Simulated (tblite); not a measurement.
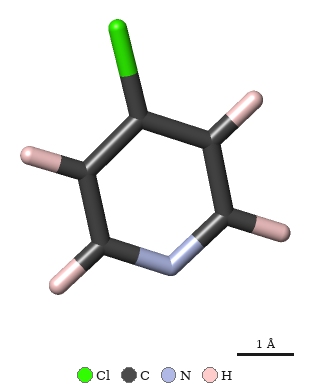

This is the input geometry for a relaxation of C5H4ClN. Style: stick. Shown at a tilt.

Level of theory: GFN2-xTB geometry optimisation, gas phase (tblite 0.8.0).

```xyz
11

Cl   -0.5012    2.8106    0.1623
C    -0.1740    1.1185    0.0541
C    -1.2132    0.2248    0.0033
C    -0.9817   -1.1344   -0.0889
N     0.2625   -1.6558   -0.0916
C     1.3101   -0.8057   -0.0400
C     1.1030    0.5794    0.0402
H    -2.2321    0.6290    0.0182
H    -1.8201   -1.8073   -0.1276
H     2.3185   -1.2208   -0.0481
H     1.9337    1.2644    0.0922
```

What does the optimiser find from here?

Answer. The atom that moves furthest after the best rigid fit is H9 (0.069 Å). By element the largest moves are H 0.069 Å, Cl 0.058 Å, C 0.051 Å, N 0.037 Å. Near-neighbour distances that change, for instance: C4–N5 1.349 → 1.320 Å, C3–H8 1.096 → 1.078 Å, C6–C7 1.403 → 1.387 Å, C2–C3 1.372 → 1.387 Å. Among the angles between lasting bonds that change: C2–C3–C4 121.1° → 117.5°, Cl1–C2–C7 123.8° → 120.3°, C2–C3–H8 117.6° → 121.1°. The energy falls by 0.141 eV in 17 geometry steps.

Step by step:

```json
{"step": "0", "E − E(0), eV": "0.0000"}
{"step": "1", "E − E(0), eV": "-0.0711"}
{"step": "2", "E − E(0), eV": "-0.0953"}
{"step": "3", "E − E(0), eV": "-0.1253"}
{"step": "4", "E − E(0), eV": "-0.1308"}
{"step": "5", "E − E(0), eV": "-0.1365"}
{"step": "6", "E − E(0), eV": "-0.1384"}
{"step": "7", "E − E(0), eV": "-0.1401"}
{"step": "8", "E − E(0), eV": "-0.1406"}
{"step": "9", "E − E(0), eV": "-0.1409"}
{"step": "10", "E − E(0), eV": "-0.1410"}
{"step": "11", "E − E(0), eV": "-0.1412"}
{"step": "12", "E − E(0), eV": "-0.1413"}
{"step": "13", "E − E(0), eV": "-0.1413"}
{"step": "14", "E − E(0), eV": "-0.1414"}
{"step": "15", "E − E(0), eV": "-0.1414"}
{"step": "16", "E − E(0), eV": "-0.1414"}
{"step": "17", "E − E(0), eV": "-0.1414"}
```

The structure at the end:

```xyz
11

Cl   -0.4430    2.8081    0.1602
C    -0.1739    1.1050    0.0613
C    -1.2485    0.2308   -0.0004
C    -0.9680   -1.1254   -0.0791
N     0.2562   -1.6199   -0.0959
C     1.2691   -0.7749   -0.0359
C     1.1180    0.6016    0.0438
H    -2.2631    0.5936    0.0119
H    -1.7678   -1.8517   -0.1305
H     2.2542   -1.2213   -0.0514
H     1.9722    1.2567    0.0900
```

After the run, drawn alike:

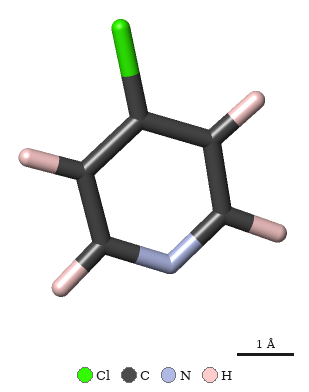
